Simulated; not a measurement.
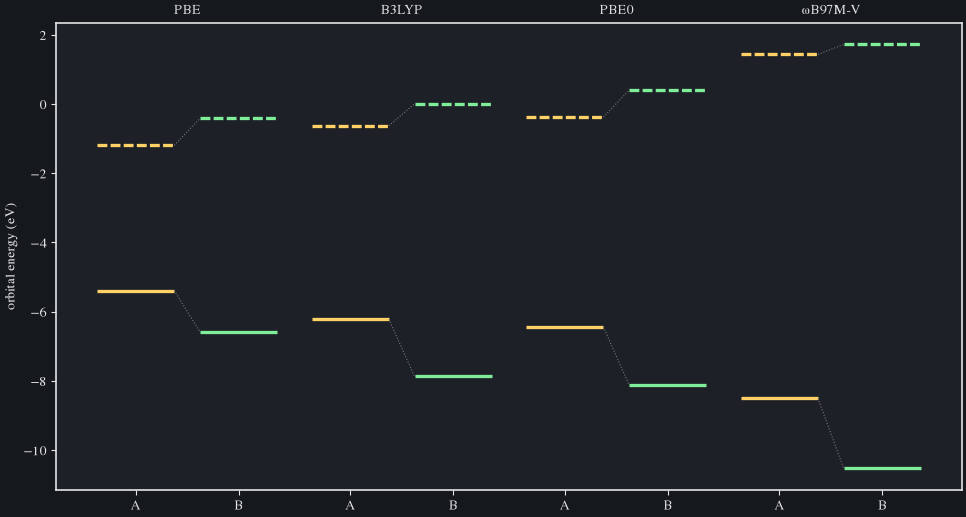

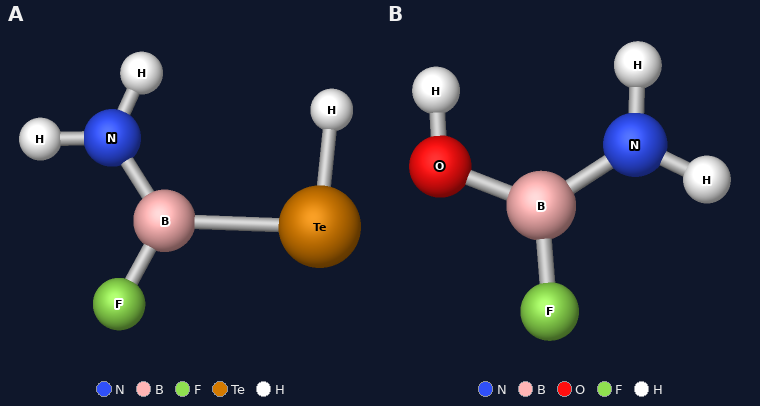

One change: A, BNH₃TeF (SMILES NB(F)[TeH]), becomes B, BNH₃OF (SMILES NB(O)F). TeH on B is replaced by OH. HOMO (solid) and LUMO (dashed) computed in def2-TZVPP at PBE0-D4/def2-TZVP geometries, both minima by their frequencies, gas phase. Empty levels above zero depend strongly on the basis.

Question: What does the change do to HOMO and LUMO?

Answer: PBE: the HOMO falls by 1.19 eV, the LUMO rises by 0.78 eV, and the separation goes from 4.20 to 6.17 eV. B3LYP: the HOMO falls by 1.65 eV, the LUMO rises by 0.64 eV, and the separation goes from 5.59 to 7.88 eV. PBE0: the HOMO falls by 1.68 eV, the LUMO rises by 0.77 eV, and the separation goes from 6.07 to 8.52 eV. ωB97M-V: the HOMO falls by 2.02 eV, the LUMO rises by 0.29 eV, and the separation goes from 9.94 to 12.25 eV.

Question: Do the functionals agree on the effect?

Answer: They agree on the direction for both levels; the HOMO shift lies between −2.02 and −1.19 eV and the LUMO shift between 0.29 and 0.78 eV, while the separations themselves differ by up to 6.1 eV between functionals.

Note: core potentials past krypton; spin-orbit coupling is left out, and with Te it can shift these values.
